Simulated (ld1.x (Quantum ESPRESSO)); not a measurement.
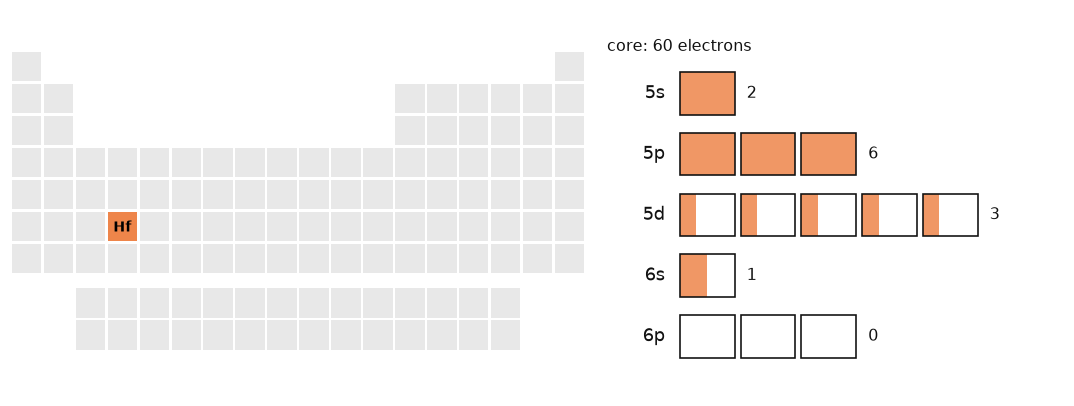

Left, the place of hafnium in the periodic table; right, the valence shells of the reference configuration: a box for each of the 2l + 1 orbitals, shaded by the share of the shell that is filled, with the electron count at the right.

## Pseudopotential generation: Hf (part 1 of 2)

Hafnium (Hf, Z = 72), core [Kr] 4d10 4f14, reference valence 5s2 5p6 5d3 6s1 6p0, valence charge 12. Computed at this level: PAW potential, PBE, scalar-relativistic, made with ld1.x (Quantum ESPRESSO) 7.5.

**The input**
```
 &input
   title='Hf', zed=72., rel=1, dft='PBE', iswitch=3,
   config='[Xe] 4f14 5d3 5f-2 6s1 6p0',
   nld=4, rlderiv=2.40, eminld=-7.0, emaxld=5.0, deld=0.02
 /
 &inputp
   pseudotype=3, lpaw=.true., tm=.true., lloc=-1, rcloc=1.85,
   nlcc=.true., new_core_ps=.true., rcore=1.65,
   which_augfun='BESSEL', rmatch_augfun=1.65,
   file_pseudopw='Hf.UPF', file_wfcaegen='ae.wfc', file_wfcncgen='nc.wfc', file_beta='beta', file_chi='chi', file_wfcusgen='us.wfc'
 /
8
5S  1  0   2.00   0.00  1.60  2.20  0.0
6S  2  0   1.00   0.00  1.60  2.20  0.0
5P  2  1   6.00   0.00  1.80  2.05  0.0
6P  3  1   0.00   0.00  1.80  2.05  0.0
5D  3  2   3.00   0.00  1.45  1.90  0.0
5D  3  2   0.00   4.50  1.45  1.90  0.0
5F  4  3  -2.00   0.30  1.55  1.80  0.0
5F  4  3  -2.00   2.30  1.55  1.80  0.0
 &test
   configts(1)='5s2 5p6 5d3 6s1 6p0'
 /
```

**Input of the test run**
```
 &input
   title='Hf', zed=72., rel=1, dft='PBE', iswitch=2,
   config='[Xe] 4f14 5d3 5f-2 6s1 6p0'
 /
 &test
   file_pseudo='Hf.UPF', nconf=8,
   configts(1)='5s2 5p6 5d3 6s1 6p0',
   configts(2)='5s2 5p6 5d2 6s2 6p0',
   configts(3)='5s2 5p6 5d2 6s1 6p0',
   configts(4)='5s2 5p6 5d2 6s0 6p0',
   configts(5)='5s2 5p6 5d2 6s0 6p2',
   configts(6)='5s2 5p5 5d2 6s2 6p0',
   configts(7)='5s2 5p6 5d2.5 6s1.5 6p0',
   configts(8)='5s2 5p6 5d2 6s1.5 6p0'
 /
```

Run as:
```bash
ld1.x < Hf.in > Hf.out
```

**Log**
```
     Program LD1 v.7.5
     --------------------------- All-electron run ----------------------------

     Hf
     scalar relativistic calculation

     atomic number is 72.00
     dft =PBE   lsd =0 sic =0 latt =0  beta=0.20 tr2=1.0E-14
     Exchange-correlation= PBE
                           (   1   4   3   4   0   0   0)
     mesh =1271 r(mesh) =  99.31870 a.u. xmin = -7.00 dx = 0.01250
     1 Ry =  13.60569312 eV, c = 137.03599908

     n l     nl                  e(Ry)          e(Ha)          e(eV)
     1 0     1S 1( 2.00)     -4798.5168     -2399.2584    -65287.1464
     2 0     2S 1( 2.00)      -820.5458      -410.2729    -11164.0944
     2 1     2P 1( 6.00)      -720.4161      -360.2081     -9801.7609
     3 0     3S 1( 2.00)      -186.8886       -93.4443     -2542.7486
     3 1     3P 1( 6.00)      -156.9802       -78.4901     -2135.8248
     4 0     4S 1( 2.00)       -37.5727       -18.7863      -511.2023
     4 1     4P 1( 6.00)       -27.7624       -13.8812      -377.7265
     3 2     3D 1(10.00)      -121.6043       -60.8021     -1654.5106
     5 0     5S 1( 2.00)        -4.8236        -2.4118       -65.6280
     5 1     5P 1( 6.00)        -2.5208        -1.2604       -34.2975
     4 2     4D 1(10.00)       -15.0899        -7.5450      -205.3090
     4 3     4F 1(14.00)        -1.1368        -0.5684       -15.4673
     5 2     5D 1( 3.00)        -0.1460        -0.0730        -1.9868
     6 0     6S 1( 1.00)        -0.3482        -0.1741        -4.7369
     6 1     6P 1( 0.00)        -0.0939        -0.0470        -1.2782

     final scf error:  6.5E-15 reached in  28 iterations

     Etot =  -30156.252406 Ry,  -15078.126203 Ha, -410296.715971 eV

     Ekin =   33046.393428 Ry,   16523.196714 Ha,  449619.087804 eV
     Encl =  -74406.815227 Ry,  -37203.407614 Ha,-1012356.294243 eV
     Eh   =   11819.445539 Ry,    5909.722769 Ha,  160811.748882 eV
     Exc  =    -615.276145 Ry,    -307.638072 Ha,   -8371.258414 eV

     normalization and overlap integrals

     s(1S/1S) =  1.000000  <r> =   0.0190  <r2> =    0.0005  r(max) =   0.0120
     s(2S/2S) =  1.000000  <r> =   0.0804  <r2> =    0.0076  r(max) =   0.0679
     s(2P/2P) =  1.000000  <r> =   0.0717  <r2> =    0.0063  r(max) =   0.0556
     s(3S/3S) =  1.000000  <r> =   0.2086  <r2> =    0.0498  r(max) =   0.1917
     s(3P/3P) =  1.000000  <r> =   0.2085  <r2> =    0.0504  r(max) =   0.1893
     s(4S/4S) =  1.000000  <r> =   0.4682  <r2> =    0.2475  r(max) =   0.4375
     s(4P/4P) =  1.000000  <r> =   0.4976  <r2> =    0.2818  r(max) =   0.4599
     s(3D/3D) =  1.000000  <r> =   0.1890  <r2> =    0.0419  r(max) =   0.1550
     s(5S/5S) =  1.000000  <r> =   1.1366  <r2> =    1.4546  r(max) =   1.0109
     s(5P/5P) =  1.000000  <r> =   1.3479  <r2> =    2.0698  r(max) =   1.1599
     s(4D/4D) =  1.000000  <r> =   0.5351  <r2> =    0.3322  r(max) =   0.4716
     s(4F/4F) =  1.000000  <r> =   0.6782  <r2> =    0.5984  r(max) =   0.4542
     s(5D/5D) =  1.000000  <r> =   2.7044  <r2> =    9.4226  r(max) =   1.7304
     s(6S/6S) =  1.000000  <r> =   3.5435  <r2> =   14.3820  r(max) =   2.9619
     s(6P/6P) =  1.000000  <r> =   5.4124  <r2> =   34.3644  r(max) =   4.2560

     ------------------------ End of All-electron run ------------------------

     --------------------- Generating PAW atomic setup --------------------

      Generating local potential from pseudized AE potential:
      Matching radius rcloc =   1.8500

      Local pseudo, rcloc= 1.865 Estimated cut-off energy=     7.22 Ry

      Computing core charge for nlcc:

       r > 1.67 : true rho core
      Core charge pseudized with two Bessel functions
      Integrated core pseudo-charge :   4.20
      Wfc-us  5S rcutus= 2.222  Estimated cut-off energy=    11.71 Ry
      Wfc-us  6S rcutus= 2.222  Estimated cut-off energy=    23.87 Ry
      Wfc-us  5P rcutus= 2.061  Estimated cut-off energy=    19.95 Ry
      Wfc-us  6P rcutus= 2.061  Estimated cut-off energy=    36.43 Ry
      Wfc-us  5D rcutus= 1.912  Estimated cut-off energy=    30.56 Ry
      Wfc-us  5D rcutus= 1.912  Estimated cut-off energy=    54.51 Ry
      Wfc-us  5F rcutus= 1.819  Estimated cut-off energy=    41.74 Ry
      Wfc-us  5F rcutus= 1.819  Estimated cut-off energy=    44.00 Ry

     Required augmentation: BESSEL   radius:    1.650000
     Suggested rho cutoff for augmentation:  55.65 Ry

     Estimated PAW energy = -695.523974 Ryd

     The PAW screened D coefficients
     1.29110     3.61271     0.00000     0.00000     0.00000     0.00000
     0.00000     0.00000
     3.61271     2.76265     0.00000     0.00000     0.00000     0.00000
     0.00000     0.00000
     0.00000     0.00000     0.08170     0.41633     0.00000     0.00000
     0.00000     0.00000
     0.00000     0.00000     0.41633     0.10432     0.00000     0.00000
     0.00000     0.00000
     0.00000     0.00000     0.00000     0.00000     0.02042     0.05702
     0.00000     0.00000
     0.00000     0.00000     0.00000     0.00000     0.05702    -0.44006
     0.00000     0.00000
     0.00000     0.00000     0.00000     0.00000     0.00000     0.00000
     0.17991     0.26433
     0.00000     0.00000     0.00000     0.00000     0.00000     0.00000
     0.26433     0.23791

     The PAW descreened D coefficients (US)
     2.73519     0.15242     0.00000     0.00000     0.00000     0.00000
     0.00000     0.00000
     0.15242    -0.81748     0.00000     0.00000     0.00000     0.00000
     0.00000     0.00000
     0.00000     0.00000     1.21033    -0.31643     0.00000     0.00000
     0.00000     0.00000
     0.00000     0.00000    -0.31643    -0.36862     0.00000     0.00000
     0.00000     0.00000
     0.00000     0.00000     0.00000     0.00000     0.03200    -0.29596
     0.00000     0.00000
     0.00000     0.00000     0.00000     0.00000    -0.29596    -1.59976
     0.00000     0.00000
     0.00000     0.00000     0.00000     0.00000     0.00000     0.00000
     1.90140     1.25089
     0.00000     0.00000     0.00000     0.00000     0.00000     0.00000
     1.25089     0.78584

     ------------------- End of pseudopotential generation -------------------

     --------------------------- All-electron run ----------------------------

     Hf
     scalar relativistic calculation

     atomic number is 72.00
     dft = SLA  PW   PBX  PBC   lsd =0 sic =0 latt =0  beta=0.20 tr2=1.0E-14
     Exchange-correlation=  SLA  PW   PBX  PBC
                           (   1   4   3   4   0   0   0)
     mesh =1271 r(mesh) =  99.31870 a.u. xmin = -7.00 dx = 0.01250
     1 Ry =  13.60569312 eV, c = 137.03599908

     n l     nl                  e(Ry)          e(Ha)          e(eV)
     1 0     1S 1( 2.00)     -4798.5168     -2399.2584    -65287.1464
     2 0     2S 1( 2.00)      -820.5458      -410.2729    -11164.0944
     2 1     2P 1( 6.00)      -720.4161      -360.2081     -9801.7609
     3 0     3S 1( 2.00)      -186.8886       -93.4443     -2542.7486
     3 1     3P 1( 6.00)      -156.9802       -78.4901     -2135.8248
     4 0     4S 1( 2.00)       -37.5727       -18.7863      -511.2023
     4 1     4P 1( 6.00)       -27.7624       -13.8812      -377.7265
     3 2     3D 1(10.00)      -121.6043       -60.8021     -1654.5106
     5 0     5S 1( 2.00)        -4.8236        -2.4118       -65.6280
     5 1     5P 1( 6.00)        -2.5208        -1.2604       -34.2975
     4 2     4D 1(10.00)       -15.0899        -7.5450      -205.3090
     4 3     4F 1(14.00)        -1.1368        -0.5684       -15.4673
     5 2     5D 1( 3.00)        -0.1460        -0.0730        -1.9868
     6 0     6S 1( 1.00)        -0.3482        -0.1741        -4.7369
     6 1     6P 1( 0.00)        -0.0939        -0.0470        -1.2782

     final scf error:  6.5E-15 reached in  28 iterations

     Etot =  -30156.252406 Ry,  -15078.126203 Ha, -410296.715971 eV

     Ekin =   33046.393428 Ry,   16523.196714 Ha,  449619.087804 eV
     Encl =  -74406.815227 Ry,  -37203.407614 Ha,-1012356.294243 eV
     Eh   =   11819.445539 Ry,    5909.722769 Ha,  160811.748882 eV
     Exc  =    -615.276145 Ry,    -307.638072 Ha,   -8371.258414 eV

     normalization and overlap integrals

     s(1S/1S) =  1.000000  <r> =   0.0190  <r2> =    0.0005  r(max) =   0.0120
     s(2S/2S) =  1.000000  <r> =   0.0804  <r2> =    0.0076  r(max) =   0.0679
     s(2P/2P) =  1.000000  <r> =   0.0717  <r2> =    0.0063  r(max) =   0.0556
     s(3S/3S) =  1.000000  <r> =   0.2086  <r2> =    0.0498  r(max) =   0.1917
     s(3P/3P) =  1.000000  <r> =   0.2085  <r2> =    0.0504  r(max) =   0.1893
     s(4S/4S) =  1.000000  <r> =   0.4682  <r2> =    0.2475  r(max) =   0.4375
     s(4P/4P) =  1.000000  <r> =   0.4976  <r2> =    0.2818  r(max) =   0.4599
     s(3D/3D) =  1.000000  <r> =   0.1890  <r2> =    0.0419  r(max) =   0.1550
     s(5S/5S) =  1.000000  <r> =   1.1366  <r2> =    1.4546  r(max) =   1.0109
     s(5P/5P) =  1.000000  <r> =   1.3479  <r2> =    2.0698  r(max) =   1.1599
     s(4D/4D) =  1.000000  <r> =   0.5351  <r2> =    0.3322  r(max) =   0.4716
     s(4F/4F) =  1.000000  <r> =   0.6782  <r2> =    0.5984  r(max) =   0.4542
     s(5D/5D) =  1.000000  <r> =   2.7044  <r2> =    9.4226  r(max) =   1.7304
     s(6S/6S) =  1.000000  <r> =   3.5435  <r2> =   14.3820  r(max) =   2.9619
     s(6P/6P) =  1.000000  <r> =   5.4124  <r2> =   34.3644  r(max) =   4.2560

     ------------------------ End of All-electron run ------------------------

     Computing logarithmic derivative in   2.40994
     Computing logarithmic derivative in   2.40994
     Computing the partial wave expansion
     R is outside the sphere for l=    0 j= 0.00
     R is outside the sphere for l=    0 j= 0.00
     R is outside the sphere for l=    1 j= 0.00
     R is outside the sphere for l=    1 j= 0.00
     R is outside the sphere for l=    2 j= 0.00
     R is outside the sphere for l=    2 j= 0.00
     R is outside the sphere for l=    3 j= 0.00
     R is outside the sphere for l=    3 j= 0.00

     ---------------------- Testing the pseudopotential ----------------------

     Hf
     scalar relativistic calculation

     atomic number is 72.00   valence charge is 12.00
     dft = SLA  PW   PBX  PBC   lsd =0 sic =0 latt =0  beta=0.20 tr2=1.0E-14
     mesh =1271 r(mesh) =  99.31870 xmin = -7.00 dx = 0.01250

     n l     nl             e AE (Ry)        e PS (Ry)    De AE-PS (Ry)
     1 0     5S   1( 2.00)       -4.82357       -4.82355       -0.00002
     2 1     5P   1( 6.00)       -2.52082       -2.52081       -0.00001
     3 2     5D   1( 3.00)       -0.14602       -0.14602       -0.00000
     2 0     6S   1( 1.00)       -0.34816       -0.34816       -0.00000
     3 1     6P   1( 0.00)       -0.09394       -0.09394       -0.00000

     eps = 4.0E-16  iter =  6

     Etot =  -30156.252406 Ry,  -15078.126203 Ha, -410296.715971 eV
     Etotps =  -695.523968 Ry,    -347.761984 Ha,   -9463.085672 eV

     Ekin =     199.496177 Ry,      99.748088 Ha,    2714.283762 eV
     Encl =    -355.822098 Ry,    -177.911049 Ha,   -4841.206277 eV
     Ehrt =      76.078165 Ry,      38.039082 Ha,    1035.096166 eV
     Ecxc =    -615.276212 Ry,    -307.638106 Ha,   -8371.259323 eV
     (Ecc =      -4.831450 Ry,      -2.415725 Ha,     -65.735226 eV)

     ---------------------- End of pseudopotential test ----------------------
```

**Output of the test run (extracts)**
```
     ---------------------- Testing the pseudopotential ----------------------

     Hf
     scalar relativistic calculation

     atomic number is 72.00   valence charge is 12.00
     dft =SLA  PW   PBX  PBC   lsd =0 sic =0 latt =0  beta=0.20 tr2=1.0E-14
     mesh =1271 r(mesh) =  99.31870 xmin = -7.00 dx = 0.01250

     n l     nl             e AE (Ry)        e PS (Ry)    De AE-PS (Ry)
     1 0     5S   1( 2.00)       -4.82357       -4.82355       -0.00002
     2 1     5P   1( 6.00)       -2.52082       -2.52081       -0.00001
     3 2     5D   1( 3.00)       -0.14602       -0.14602       -0.00000
     2 0     6S   1( 1.00)       -0.34816       -0.34816       -0.00000
     3 1     6P   1( 0.00)       -0.09394       -0.09394       -0.00000

     eps = 4.0E-16  iter =  6

     Etot =  -30156.252406 Ry,  -15078.126203 Ha, -410296.715970 eV
     Etotps =  -695.523968 Ry,    -347.761984 Ha,   -9463.085672 eV

     Ekin =     199.496177 Ry,      99.748088 Ha,    2714.283762 eV
     Encl =    -355.822098 Ry,    -177.911049 Ha,   -4841.206277 eV
     Ehrt =      76.078165 Ry,      38.039082 Ha,    1035.096166 eV
     Ecxc =    -615.276212 Ry,    -307.638106 Ha,   -8371.259323 eV
     (Ecc =      -4.831450 Ry,      -2.415725 Ha,     -65.735226 eV)

     ---------------------- End of pseudopotential test ----------------------

     ---------------------- Testing the pseudopotential ----------------------

     Hf
     scalar relativistic calculation

     atomic number is 72.00   valence charge is 12.00
     dft =SLA  PW   PBX  PBC   lsd =0 sic =0 latt =0  beta=0.20 tr2=1.0E-14
     mesh =1271 r(mesh) =  99.31870 xmin = -7.00 dx = 0.01250

     n l     nl             e AE (Ry)        e PS (Ry)    De AE-PS (Ry)
     1 0     5S   1( 2.00)       -4.92555       -4.92759        0.00204
     2 1     5P   1( 6.00)       -2.61460       -2.61582        0.00122
     3 2     5D   1( 2.00)       -0.19761       -0.19765        0.00003
     2 0     6S   1( 2.00)       -0.37544       -0.37587        0.00042
     3 1     6P   1( 0.00)       -0.10262       -0.10238       -0.00024

     eps = 8.7E-15  iter = 15

     Etot =  -30156.442974 Ry,  -15078.221487 Ha, -410299.308785 eV
     Etotps =  -695.714895 Ry,    -347.857448 Ha,   -9465.683368 eV
     dEtot_ae =      -0.190568 Ry
     dEtot_ps =      -0.190927 Ry,   Delta E=       0.000359 Ry

     Ekin =     200.259386 Ry,     100.129693 Ha,    2724.667751 eV
     Encl =    -355.904476 Ry,    -177.952238 Ha,   -4842.327080 eV
     Ehrt =      75.086722 Ry,      37.543361 Ha,    1021.606893 eV
     Ecxc =    -615.156527 Ry,    -307.578264 Ha,   -8369.630932 eV
     (Ecc =      -4.831450 Ry,      -2.415725 Ha,     -65.735226 eV)

     ---------------------- End of pseudopotential test ----------------------
```

(Continued in part 2.) Outcome of the run: generated, but the overlap operator is not positive, so unusable.

Time and hardware: the calculation behind this needed 3.4 s (wall time) on one thread (processor not recorded).
